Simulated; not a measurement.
# Reading g(r): amorphous 69Ga₂O₃–31Al₂O₃ (mol %)

Amorphous 69Ga₂O₃–31Al₂O₃ (mol %) at 4.44 g/cm³. 80 atoms were held at 3000 K for 0.7 ps with the machine-learned potential MACE-MP-0b2 and cooled to 300 K within 2.7 ps, which gives the atoms little time to settle. After that cell and atoms were relaxed with PBE. g(r) compares the number of pairs at each distance with that of a uniform spread of atoms; distances are smeared by 0.07 Å.

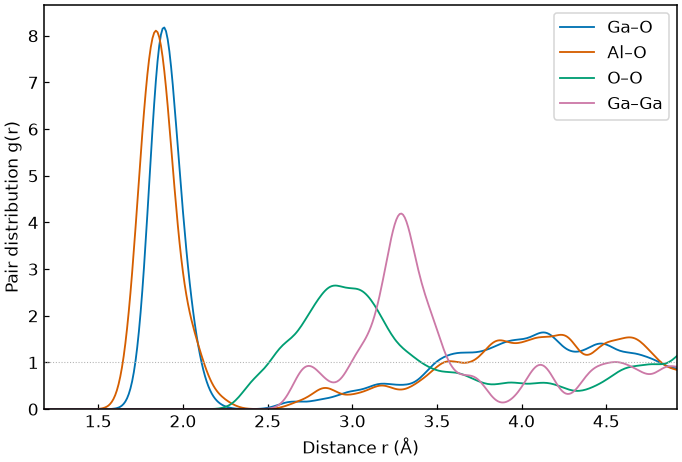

## Questions

1. Whose first peak comes first?
2. How many O neighbours has a Ga atom, and does the number depend on a cutoff?

## Answers

1. Al–O, at 1.84 Å.
2. The Ga–O bonds average 1.92 Å, with a spread of 0.07 Å. Any cutoff between 2.18 and 2.61 Å counts the same neighbours: 4.36 for each Ga atom on average.

Values given without a source come from calculations.

Cost of the run (cell relaxation, PBE, Al5Ga11O24, 80 atoms, k-mesh 1×1×1, cutoff 420 eV): 2.3 min of wall time on 4 threads of Arm Neoverse V1, shared host.
